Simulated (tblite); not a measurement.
# Run report: C₅H₇F₃S, molecular dynamics (part 1 of 2)

System: C₅H₇F₃S.
Method: GFN2-xTB Langevin dynamics, gas phase (tblite 0.8.0).

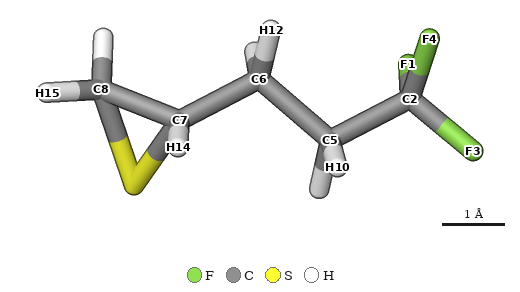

Fig. 1: The input geometry (stick view, seen at a tilt; atoms are numbered from 1 in the order of the input).

**Input file**
```
{"job": {"kind": "md", "xc": "GFN2-xTB", "basis": "xTB", "temperature": 300, "steps": 2000, "every": 50}, "charge": 0, "multiplicity": 1}
F     -2.232880    -1.751336     0.009150
C     -2.347659    -0.415840     0.032055
F     -3.345907    -0.102344    -0.806909
F     -2.772462    -0.093649     1.265343
C     -1.056187     0.286213    -0.331286
C      0.067191    -0.094323     0.635775
C      1.353579     0.601313     0.269035
C      2.657841    -0.033908     0.570523
S      2.240436    -0.018066    -1.180934
H     -1.246474     1.360878    -0.307100
H     -0.789456    -0.004002    -1.349924
H     -0.211738     0.187000     1.655505
H      0.215953    -1.176190     0.604951
H      1.308218     1.685134     0.311751
H      3.493968     0.592160     0.849931
H      2.657977    -1.014097     1.028205
```

The first line tells a small driver script what to run in tblite; the rest is the geometry in Å.

Run on 1 CPU thread, shared host.

Command:
```bash
OMP_NUM_THREADS=1 python <driver script> task.json out
```

**Output**
```
t/fs     T/K      E/eV
    0.0   244.0   -863.12115
   25.0   161.6   -862.78642
   50.0   238.9   -862.81067
   75.0   200.0   -862.76738
  100.0   233.5   -862.78466
  125.0   234.7   -862.70160
  150.0   230.7   -862.63434
  175.0   242.1   -862.66086
  200.0   256.9   -862.61481
  225.0   319.2   -862.65048
  250.0   263.2   -862.53701
  275.0   315.6   -862.52091
  300.0   372.2   -862.65013
  325.0   308.8   -862.64596
  350.0   382.7   -862.63487
  375.0   249.6   -862.64211
  400.0   243.0   -862.66249
  425.0   308.6   -862.72324
  450.0   202.1   -862.57866
  475.0   276.3   -862.49637
  500.0   374.9   -862.60907
  525.0   275.1   -862.43871
  550.0   386.3   -862.48979
  575.0   250.1   -862.35894
  600.0   347.0   -862.51191
  625.0   211.3   -862.53490
  650.0   261.3   -862.64118
  675.0   310.6   -862.63531
  700.0   299.0   -862.67261
  725.0   297.7   -862.67770
  750.0   241.0   -862.54831
  775.0   383.9   -862.72996
  800.0   293.2   -862.40145
  825.0   336.3   -862.46491
  850.0   337.5   -862.40508
  875.0   272.5   -862.38512
  900.0   412.7   -862.57450
  925.0   346.7   -862.44724
  950.0   372.3   -862.56048
  975.0   366.8   -862.72712
 1000.0   250.3   -862.54725
```

**Trajectory as extended XYZ (Å, eV, eV/Å), 29 of the 41 frames kept, from step=0 to step=40**
```
16
Properties=species:S:1:pos:R:3:forces:R:3 step=0 time_fs=0.0 energy=-863.12115 temperature=244.0
F    -2.2329   -1.7513    0.0092   -0.0006  -0.0002   0.0036
C    -2.3477   -0.4158    0.0321    0.0018   0.0021   0.0015
F    -3.3459   -0.1023   -0.8069    0.0040   0.0007   0.0021
F    -2.7725   -0.0936    1.2653   -0.0002  -0.0026  -0.0001
C    -1.0562    0.2862   -0.3313    0.0014  -0.0047   0.0021
C     0.0672   -0.0943    0.6358   -0.0050  -0.0019  -0.0012
C     1.3536    0.6013    0.2690   -0.0058  -0.0040  -0.0049
C     2.6578   -0.0339    0.5705   -0.0044   0.0000  -0.0010
S     2.2404   -0.0181   -1.1809   -0.0027   0.0034   0.0017
H    -1.2465    1.3609   -0.3071    0.0041   0.0009  -0.0037
H    -0.7895   -0.0040   -1.3499    0.0006   0.0037  -0.0007
H    -0.2117    0.1870    1.6555   -0.0035  -0.0003  -0.0029
H     0.2160   -1.1762    0.6050    0.0011   0.0062  -0.0027
H     1.3082    1.6851    0.3118    0.0002  -0.0067   0.0024
H     3.4940    0.5922    0.8499    0.0089   0.0021   0.0010
H     2.6580   -1.0141    1.0282    0.0002   0.0013   0.0027
16
Properties=species:S:1:pos:R:3:forces:R:3 step=1 time_fs=25.0 energy=-862.78642 temperature=161.6
F    -2.1931   -1.7806    0.0645   -0.5586   0.2170  -0.2322
C    -2.3816   -0.4379    0.0493    0.6302  -0.1469  -0.0035
F    -3.3207   -0.0966   -0.8222   -0.6397  -0.3975  -0.1285
F    -2.8535   -0.1470    1.2765    0.2758   0.2137  -0.2876
C    -1.0754    0.2122   -0.3703    0.0914  -0.3349   0.1227
C     0.0276   -0.1655    0.6137   -0.2807   0.1192  -1.0012
C     1.2592    0.5503    0.1910    1.4983   0.0896   0.2311
C     2.5509   -0.0595    0.6150   -0.1805   1.0495  -1.5177
S     2.3353    0.0380   -1.1957   -0.6564  -0.2927   0.1483
H    -1.1888    1.2979   -0.4800   -0.0540  -0.3122   0.0452
H    -0.7679   -0.2524   -1.3221   -0.4550   0.3868   0.0261
H    -0.2227    0.1956    1.5884   -0.1749  -0.0153   0.8285
H     0.1486   -1.2541    0.5941    0.0957   0.2174   0.1821
H     1.1966    1.6348    0.1913   -0.0673  -0.0571   0.2193
H     3.3924    0.5315    0.8682    0.4401   0.4167   0.6657
H     2.5287   -1.0555    0.9265    0.0355  -1.1533   0.7019
16
Properties=species:S:1:pos:R:3:forces:R:3 step=3 time_fs=75.0 energy=-862.76738 temperature=200.0
F    -2.4215   -1.8409    0.1041    0.6826  -0.2031   0.0219
C    -2.4928   -0.5096    0.0844   -0.7445  -0.1221  -0.2656
F    -3.5458   -0.2868   -0.7537    0.4701   0.4097   0.2455
F    -2.9037   -0.1590    1.3125   -0.0403   0.1417   0.0461
C    -1.2543    0.2740   -0.3071    1.0277  -1.1558   0.4984
C    -0.0278   -0.1216    0.5625    0.2751   0.2944   0.4880
C     1.2848    0.6101    0.2710    0.4933   0.4364  -0.1083
C     2.6230   -0.0143    0.6003   -0.9199  -0.2506   0.6688
S     2.2771    0.0937   -1.1441   -0.0033  -0.2142  -0.1872
H    -1.5418    1.2978   -0.2135    0.0832   0.7509  -0.0898
H    -0.8882   -0.0002   -1.2779   -0.5343   0.1675  -0.9273
H    -0.2366    0.1265    1.6169   -0.0669  -0.5419  -0.1655
H     0.1524   -1.2050    0.3800   -0.1408   0.6230   0.4857
H     1.3560    1.7022    0.3991   -0.7272  -0.4303  -0.0949
H     3.4044    0.6339    0.9865   -0.0999  -0.0965  -0.1320
H     2.5651   -0.9845    1.1071    0.2451   0.1908  -0.4837
16
Properties=species:S:1:pos:R:3:forces:R:3 step=4 time_fs=100.0 energy=-862.78466 temperature=233.5
F    -2.3472   -1.8457    0.0875    0.2393   0.8989   0.1546
C    -2.5035   -0.4984    0.1096   -0.9869   0.1635  -0.2819
F    -3.5819   -0.2746   -0.7038    0.7221   0.0128   0.2292
F    -2.9469   -0.1486    1.3396    0.2544  -0.4204  -0.1919
C    -1.2805    0.3412   -0.2557    0.1455  -0.1997   2.0706
C    -0.0630   -0.2069    0.6089   -1.5262   1.4683  -1.4005
C     1.1243    0.6125    0.2929    1.3562   0.7064  -0.4001
C     2.4390    0.0874    0.7016    0.2500   0.1258  -0.4669
S     2.1972    0.0962   -1.1222   -0.2016   0.0320   1.0707
H    -1.4826    1.3945    0.1263    0.1042  -1.1609  -0.8585
H    -1.0826    0.2785   -1.3092    0.0952   0.1342  -0.3278
H    -0.3252   -0.1071    1.6442   -0.1028  -0.0385   0.6182
H     0.1417   -1.2127    0.3531    0.0391  -1.1129  -0.1690
H     1.0602    1.6943    0.3024   -0.4105   0.0159   0.0780
H     3.2352    0.6983    1.1205   -0.2537   0.0755  -0.3055
H     2.3797   -0.8826    1.1355    0.2758  -0.7011   0.1809
16
Properties=species:S:1:pos:R:3:forces:R:3 step=6 time_fs=150.0 energy=-862.63434 temperature=230.7
F    -2.3332   -1.8241    0.0152   -0.2860   0.0158   0.0719
C    -2.5969   -0.5166    0.2038    0.3074  -0.2410   1.0749
F    -3.6032   -0.1870   -0.5581   -1.1506   0.0889  -0.5566
F    -3.0676   -0.4367    1.5112    0.8027   0.1894  -1.1847
C    -1.3791    0.2828   -0.1892    0.6627   0.2889  -0.2648
C    -0.1405   -0.2171    0.5993   -2.0132  -2.3464  -0.1526
C     1.0219    0.6059    0.3782    2.7475   0.0981  -0.1272
C     2.4151    0.1147    0.7798   -0.7343   0.7736  -1.1287
S     2.0222    0.0374   -1.0347    0.3972   0.2565   0.8859
H    -1.4790    1.3641   -0.0932   -0.4163  -0.0257   0.4908
H    -1.2991    0.1526   -1.3071    0.2550  -0.3040   0.9735
H    -0.3694   -0.3197    1.6684   -0.2103   0.3524  -0.0389
H    -0.0045   -1.2903    0.2522    0.3170   1.0464   0.3211
H     0.8756    1.6700    0.4697   -0.0201   0.2579  -0.1636
H     3.1779    0.8985    0.9676   -0.6314  -0.7563   0.0637
H     2.5268   -0.8329    1.3026   -0.0276   0.3056  -0.2648
16
Properties=species:S:1:pos:R:3:forces:R:3 step=7 time_fs=175.0 energy=-862.66086 temperature=242.1
F    -2.4377   -1.8835   -0.0636    0.2342   0.2941  -0.2891
C    -2.6037   -0.5756    0.1884   -0.8548  -0.4486   1.1168
F    -3.7104   -0.2005   -0.4917    0.6422   0.0110   0.2285
F    -2.9561   -0.5577    1.5201    0.0441   0.1653  -0.6406
C    -1.4031    0.3026   -0.0270   -0.8902   1.7089   0.0306
C    -0.1703   -0.1710    0.6999   -1.0836  -2.7675   0.3249
C     1.0326    0.6436    0.4016    1.9989  -1.8033  -0.1423
C     2.4261    0.0554    0.7687   -1.9308   0.7424  -0.5964
S     2.0539    0.0699   -1.0017    0.0575   0.2870   0.3255
H    -1.7103    1.3383    0.2728    0.1144  -0.6550   0.1367
H    -1.2274    0.3986   -1.0778    0.2607  -0.2753  -0.8694
H    -0.3841   -0.2567    1.7834    0.2138   0.4322  -0.2573
H    -0.1557   -1.2900    0.3708    0.9531   1.5791   0.4008
H     0.8504    1.6826    0.3901    0.1440   0.9585   0.1750
H     3.2176    0.6868    1.1609   -0.2377  -0.1337  -0.2399
H     2.3258   -0.9419    1.1590    0.3344  -0.0949   0.2962
16
Properties=species:S:1:pos:R:3:forces:R:3 step=9 time_fs=225.0 energy=-862.65048 temperature=319.2
F    -2.4413   -1.8350   -0.2824   -0.1727  -0.2152  -0.1358
C    -2.6415   -0.6623    0.3166   -1.2779   0.2930  -0.3387
F    -3.8200   -0.1336   -0.1709    0.7164  -0.4173  -0.0521
F    -2.9563   -0.9506    1.5870    0.5479   0.1981   0.1194
C    -1.5000    0.2839    0.0494    0.5166  -0.6152  -0.8288
C    -0.2353   -0.2184    0.8287   -1.1724   2.0242  -0.1095
C     1.0038    0.5536    0.4216    1.0700  -0.8962   0.8524
C     2.3629   -0.0740    0.6980    0.4616   1.6071   0.5467
S     1.9873    0.1149   -1.0111   -0.3355  -0.1327  -0.8428
H    -1.8799    1.2845    0.1617    0.3053   0.5244   0.8204
H    -1.3198    0.2339   -1.0623    0.0781  -0.3059   0.8504
H    -0.4066   -0.1328    1.9076    0.0520   0.5708   0.0354
H    -0.2446   -1.2618    0.6969    0.7701  -1.3346  -0.7474
H     1.0331    1.6182    0.6169   -0.5351   0.0373  -0.0450
H     3.1887    0.5885    1.0713   -0.8433  -0.5152  -0.3202
H     2.4549   -1.0549    1.0823   -0.1812  -0.8224   0.1956
16
Properties=species:S:1:pos:R:3:forces:R:3 step=10 time_fs=250.0 energy=-862.53701 temperature=263.2
F    -2.4176   -1.7785   -0.3140   -0.9362  -0.9515  -0.1144
C    -2.7461   -0.6832    0.3596    1.7415   0.9756   0.1318
F    -3.8219   -0.0843   -0.1142   -0.8069  -0.2934  -0.5008
F    -3.0468   -1.0220    1.6325    0.4124   0.0234  -0.4161
C    -1.5431    0.2602    0.1367    0.0095   0.4363  -0.3483
C    -0.2424   -0.2533    0.8123   -1.8668   1.3509   0.9681
C     0.9554    0.5635    0.4733   -0.3749   0.1781  -0.5527
C     2.2050   -0.0861    0.7293    2.6237  -0.3548   1.1236
S     1.8815    0.1155   -1.0338    0.0292  -0.4632   0.2752
H    -1.8490    1.2481    0.4835    0.2500   0.0647   0.3161
H    -1.4400    0.3885   -0.9912    0.0401  -0.5257   1.2394
H    -0.4267   -0.2495    1.9273    0.2569   0.2429  -0.8263
H    -0.0925   -1.2731    0.5663    0.2548  -0.9370  -0.5552
H     1.0316    1.6161    0.5446   -0.8736   0.9644   0.3682
H     3.0985    0.4530    1.1645   -1.0294  -0.3673  -0.7054
H     2.1133   -1.0605    1.1915    0.2695  -0.3435  -0.4031
16
Properties=species:S:1:pos:R:3:forces:R:3 step=11 time_fs=275.0 energy=-862.52091 temperature=315.6
F    -2.5439   -1.8198   -0.2707    0.5985  -0.1068  -0.0561
C    -2.7357   -0.6688    0.3976    2.4027   0.3758  -0.1308
F    -3.7725   -0.1474   -0.1216   -2.8116   1.2988  -1.2308
F    -3.0323   -1.0070    1.6280   -0.1130  -0.3941   1.3928
C    -1.5766    0.3674    0.3376   -0.5784   0.4514  -0.6055
C    -0.2845   -0.2873    0.7988   -1.2456  -0.5701   0.5919
C     0.9232    0.5194    0.5208   -0.4798   1.8835  -0.2303
C     2.1823   -0.1194    0.6889    1.5087  -3.1114   0.8094
S     1.7792    0.1227   -1.0085   -0.0561  -0.2046  -1.3472
H    -1.8876    1.2714    0.9494    0.3329  -1.1077  -0.5256
H    -1.4810    0.7166   -0.7301   -0.1372  -0.4058   0.8856
H    -0.4156   -0.5299    1.8833    0.4074   0.2013  -0.5771
H    -0.2293   -1.2520    0.2452    0.2905   0.4641   0.3687
H     1.0143    1.6162    0.6113   -0.9600  -0.4941   0.4350
H     3.0712    0.3587    0.9826    0.7785   0.7083   0.5362
H     2.1642   -1.1987    1.0163    0.0626   1.0114  -0.3162
16
Properties=species:S:1:pos:R:3:forces:R:3 step=13 time_fs=325.0 energy=-862.64596 temperature=308.8
F    -2.6731   -1.7632   -0.1109    0.6555  -1.8320  -0.5851
C    -2.8362   -0.6090    0.4572   -2.0260   0.2842   0.1462
F    -3.9443   -0.1475   -0.1740    0.1507   0.9417  -0.2471
F    -3.3149   -0.8476    1.6946    0.4944  -0.0202   0.4590
C    -1.6202    0.2378    0.4255    0.0251  -0.1561   0.0949
C    -0.4463   -0.6267    0.9015    1.1093   0.9358  -1.1424
C     0.7648    0.3178    0.7047    1.3506  -1.5584   0.1780
C     2.2451   -0.0956    0.7729   -0.2310   1.5525   0.3300
S     1.6606    0.3139   -0.8751   -0.3288  -0.0173   0.2416
H    -1.7638    1.0397    1.1440   -0.0411   0.3588  -0.1910
H    -1.4545    0.6036   -0.5923   -0.0602   0.0353   0.1727
H    -0.5914   -0.8282    1.9445    0.1375  -0.3734   0.5432
H    -0.3575   -1.5551    0.3046    0.0771   0.5047   0.3805
H     0.5500    1.2772    1.1217    0.0727   0.6061   0.0258
H     2.9950    0.6637    1.1689   -1.1276  -0.8918  -0.3646
H     2.5751   -1.0974    0.9572   -0.2581  -0.3696  -0.0417
16
Properties=species:S:1:pos:R:3:forces:R:3 step=14 time_fs=350.0 energy=-862.63487 temperature=382.7
F    -2.7701   -1.8537    0.0066   -1.0531   0.6706   0.4294
C    -3.0024   -0.6079    0.5393   -0.6713  -0.8260  -0.4278
F    -4.0204    0.0211   -0.2012    1.5058  -0.9954   0.8498
F    -3.5334   -0.7608    1.7734    0.4725  -0.0566  -0.7685
C    -1.6898    0.1168    0.4478    0.3316  -0.1380  -0.5368
C    -0.4017   -0.6239    1.0069   -1.6885   1.3563  -0.1775
C     0.7539    0.2996    0.7855    1.0608  -0.7360   0.2859
C     2.1705   -0.2031    0.8894    0.1053   0.7296  -0.3280
S     1.6488    0.3462   -0.7906    0.0263  -0.3567   0.6966
H    -1.8673    1.0684    0.9236    0.3639   0.4906   0.0709
H    -1.5858    0.2244   -0.6663    0.2690   0.2558   0.9059
H    -0.5258   -0.9000    2.0652    0.0515   0.2452  -0.3063
H    -0.2689   -1.4830    0.4160    0.1448  -1.3281  -0.5750
H     0.5849    1.2693    1.1827   -0.0276   0.8253   0.3098
H     2.9095    0.4983    1.3621   -0.6843  -0.9673  -0.4769
H     2.3840   -1.2838    0.9615   -0.2068   0.8306   0.0485
16
Properties=species:S:1:pos:R:3:forces:R:3 step=16 time_fs=400.0 energy=-862.66249 temperature=243.0
F    -3.1783   -1.9152    0.1776    0.8301  -0.5000  -0.0040
C    -3.0653   -0.6336    0.5604   -0.4523  -1.6990   1.4803
F    -3.9020   -0.0326   -0.2154   -1.7526   1.3759  -0.8647
F    -3.5512   -0.6520    1.8384   -0.0686   0.2416  -0.2761
C    -1.7810    0.0607    0.4911    1.7825   1.0361   0.8344
C    -0.5258   -0.5427    1.1493   -1.2376  -1.7106   0.0358
C     0.7187    0.2460    0.9998    0.9912   0.8547   0.4161
C     2.0259   -0.4901    1.0600   -0.5961   0.2107  -0.4477
S     1.6669    0.3057   -0.5703   -0.1609  -0.3747   1.2012
H    -1.9935    1.0569    0.9217    0.1496  -0.2121  -0.0979
H    -1.5494    0.1920   -0.5345    0.2213   0.2354  -1.2279
H    -0.7106   -0.7275    2.2161    0.0016   0.3300   0.0344
H    -0.4172   -1.5750    0.7386    0.1799   0.6046  -0.0671
H     0.6788    1.2253    1.5389    0.0983  -0.6998  -0.5980
H     2.8477   -0.0947    1.6716   -0.3846  -0.2304  -0.5318
H     1.9103   -1.5819    1.0097    0.3981   0.5377   0.1129
16
Properties=species:S:1:pos:R:3:forces:R:3 step=17 time_fs=425.0 energy=-862.72324 temperature=308.6
F    -3.1012   -1.9452    0.2223   -0.5224   0.6736  -0.1733
C    -3.1202   -0.6402    0.5208    0.2565   1.0732   0.7513
F    -4.0481    0.0750   -0.2080    0.6057  -1.3054   0.7043
F    -3.4943   -0.5498    1.8471   -0.0864  -0.1839  -1.1310
C    -1.7558    0.0145    0.3561    0.4173  -0.0795   1.4656
C    -0.6055   -0.7341    1.1120   -0.8276  -0.2179  -0.4323
C     0.5990    0.1693    1.0948    1.5517  -0.6293   0.1300
C     2.0001   -0.4684    1.1553   -0.9372   0.7352   0.6185
S     1.5924    0.2310   -0.4177   -0.3544   0.2565  -0.4587
H    -1.8097    1.0852    0.6389   -0.1724  -0.6201   0.3033
H    -1.4517    0.0247   -0.6422    0.1366  -0.1495  -1.8739
H    -0.8850   -0.9403    2.1404   -0.1388   0.1872   0.3159
H    -0.4664   -1.7582    0.6533    0.1984   1.2157   0.1384
H     0.4743    1.1351    1.6037    0.0141  -0.4459  -0.2857
H     2.7982    0.0716    1.6914   -0.5042  -0.5557  -0.1906
H     1.9780   -1.5490    1.1862    0.3632   0.0458   0.1182
16
Properties=species:S:1:pos:R:3:forces:R:3 step=19 time_fs=475.0 energy=-862.49637 temperature=276.3
F    -3.1495   -1.9147    0.2272   -0.7912  -0.5216   0.3101
C    -3.0952   -0.6194    0.5246    0.3440   0.4952  -2.6160
F    -4.1393   -0.0024   -0.1857    1.1721  -0.7012   1.0649
F    -3.2605   -0.4223    1.8022   -0.8455  -0.0241   0.7957
C    -1.7167   -0.1392    0.1400    2.0318   0.4147  -1.0918
C    -0.6605   -0.9057    1.0122   -0.3531   0.9097   0.4333
C     0.5178    0.0372    1.2664    0.7924  -0.9155  -0.9701
C     1.9279   -0.4976    1.3958   -1.3712  -0.5264  -0.1545
S     1.6211    0.2069   -0.2051   -0.2640   0.4152  -0.0435
H    -1.6441    0.9128    0.3723   -0.1742   0.4647   0.3453
H    -1.3111   -0.1526   -0.9607   -1.4423  -0.5368   1.6878
H    -1.0970   -1.2547    1.9643    0.0770   0.4999  -0.1086
H    -0.3711   -1.8175    0.5224    0.4122  -0.2170  -0.4667
H     0.2893    1.0099    1.6807   -0.0265  -0.1717   0.2134
H     2.6298   -0.0346    2.0369    0.4636   0.5610   0.4234
H     2.0366   -1.5714    1.3389   -0.0252  -0.1461   0.1773
16
Properties=species:S:1:pos:R:3:forces:R:3 step=20 time_fs=500.0 energy=-862.60907 temperature=374.9
F    -3.3298   -1.9620    0.2792    0.8068   0.8225  -0.3234
C    -3.0750   -0.6084    0.4303    1.3728  -1.3134   0.6512
F    -4.0592   -0.0243   -0.1618   -0.8944   0.9899  -0.8844
F    -3.2409   -0.4436    1.7553   -0.2119   0.3150   0.2920
C    -1.6477   -0.1008    0.0961   -0.0938   1.3749   0.2519
C    -0.6268   -0.8190    0.9671   -0.7425  -1.2843   0.1854
C     0.5622    0.0038    1.2196    0.5233   1.0934   0.9909
C     1.8550   -0.6044    1.5531    1.0718   0.2352  -0.5122
S     1.7165    0.1891   -0.1262    0.6791  -0.3166   0.4566
H    -1.5888    1.0209    0.3483   -0.5859  -1.3850  -0.0246
H    -1.2830   -0.1088   -0.9306   -0.6770  -0.4904  -0.2067
H    -1.0686   -1.0747    1.9342   -0.0876   0.0251   0.0839
H    -0.3470   -1.7835    0.4992   -0.0151   0.4219   0.0809
H     0.4305    0.9402    1.7912   -0.4365  -0.2988  -0.4324
H     2.5489   -0.0940    2.2443   -0.5206  -0.1972  -0.4908
H     2.0126   -1.6737    1.5281   -0.1886   0.0078  -0.1182
```

Run time: the tblite run behind this (16 atoms in its input) took 37 s (wall time) on one thread of Intel Xeon at 2.5 GHz, with a peak memory of 0.18 GiB. The machine was shared with other jobs, which can slow a run.
